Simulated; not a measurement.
# Phonon sideband

A model of a colour centre with displaced harmonic modes; the modes are chosen for illustration and stand for no material. The left panel shows three vibrations and how strongly an electronic transition excites each, the right one the spectrum that follows at 77 K. The transition without any vibration lies at 8.469 eV (dashed).

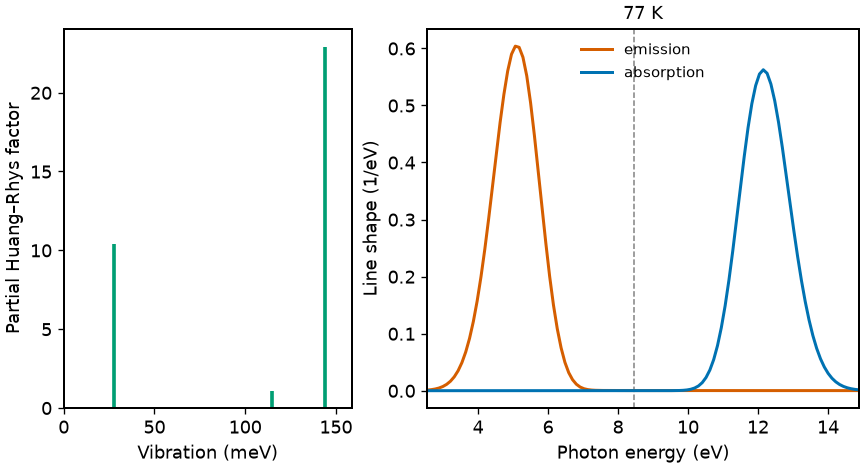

The Huang–Rhys factors add up to 34.35, the mean number of quanta that the transition leaves behind at low temperature. The mode at 144.2 meV carries the largest part of the relaxation energy, which is 3.71 eV in all. At absolute zero the zero-phonon line has a share exp(−34.35) = 1.2 × 10⁻¹⁵ of the line shape, before the factor of the photon energy that emission and absorption add, so the spectrum is all sideband. Emission peaks at 5.064 eV and absorption at 12.149 eV, on either side of the zero-phonon line.

Unless a measurement is named, the values are calculated.

Run time: 2.5 s on 1 thread of Arm Neoverse N1, shared host (sum-sidebands (post-processing)).
